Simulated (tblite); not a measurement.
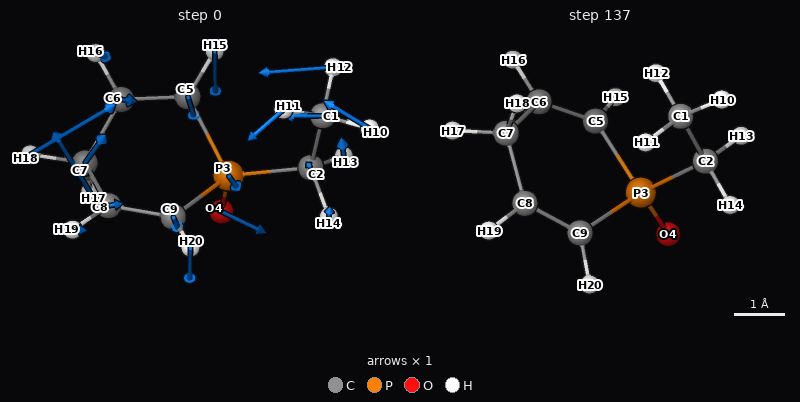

The structure of C$_{7}$H$_{11}$OP before (left) and after (right) a relaxation, at one scale. The blue arrows give the displacements, at their true length.

The picture is a ball-and-stick view, seen at a tilt.

Method: GFN2-xTB geometry optimisation, gas phase in tblite 0.8.0. 

> Summarise the run.

The atom that moves furthest after the best rigid fit is H18 (2.66 Å). Largest moves by element: H 2.66 Å, C 1.14 Å, O 1.08 Å, P 0.64 Å. Among the contacts that change: C2–P3 1.770 → 1.843 Å, C1–H12 1.126 → 1.088 Å, C1–C2 1.482 → 1.518 Å, P3–O4 1.497 → 1.469 Å. Among the angles between lasting bonds that change: O4–P3–C5 105.2° → 114.7°, O4–P3–C9 105.9° → 114.6°, P3–C9–C8 114.4° → 122.8°. Groups turn about C6–C7 by about 70°, C7–C8 by about 70°, P3–C5 by about 65°. The energy falls by 14.8 kcal/mol in 137 geometry steps.
